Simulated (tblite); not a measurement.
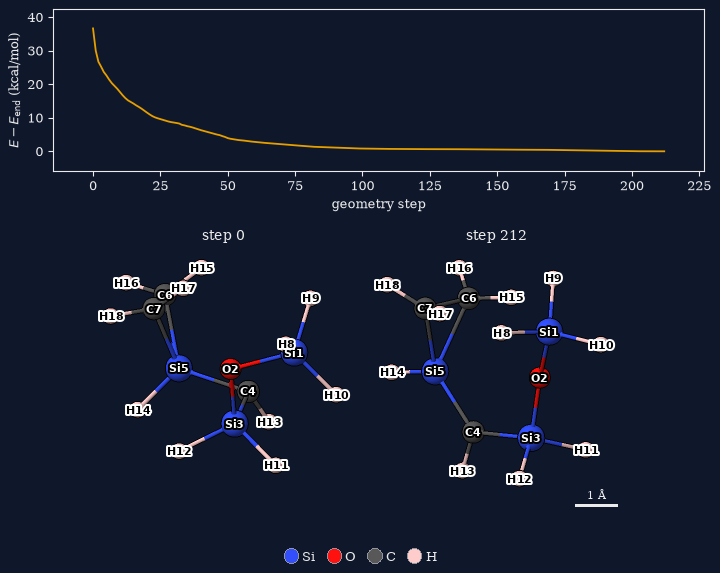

First and last geometry of a relaxation of C3H11OSi3 (multiplicity 2), with the history of the run. Style: ball-and-stick. Shown from a free direction.

Computed with GFN2-xTB geometry optimisation, gas phase in tblite. 

> What do the curves and the structures tell?

It converged. The largest move after the best rigid fit is that of H13, 2.25 Å. Largest moves by element: H 2.25 Å, C 1.51 Å, O 1.18 Å, Si 0.78 Å. Some distances before and after: Si1–Si3 2.840 → 3.194 Å, Si3–Si5 2.978 → 3.316 Å, Si1–O2 1.716 → 1.607 Å, Si5–C6 1.842 → 1.931 Å. Among the angles between lasting bonds that change: Si1–O2–Si3 112.2° → 160.9°, Si3–C4–Si5 104.9° → 129.7°, C4–Si5–C7 109.6° → 120.8°. Among other motions, torsion angles change about O2–Si3 by about 135°, Si1–O2 by about 70°. After 212 geometry steps the energy has fallen by 36.7 kcal/mol. Cost: 7 s on 1 thread of AMD EPYC, on a shared host.

```tsv
step	E − E(0), kcal/mol
0	0.00
1	-6.59
2	-9.94
3	-11.41
4	-12.99
5	-14.05
6	-15.28
7	-16.34
8	-17.16
9	-18.00
10	-18.98
21	-25.64
31	-28.21
42	-30.78
53	-33.19
63	-34.08
74	-34.82
84	-35.36
95	-35.70
106	-35.92
116	-35.97
127	-36.02
138	-36.04
148	-36.11
159	-36.17
169	-36.22
180	-36.38
191	-36.50
201	-36.62
212	-36.65
```
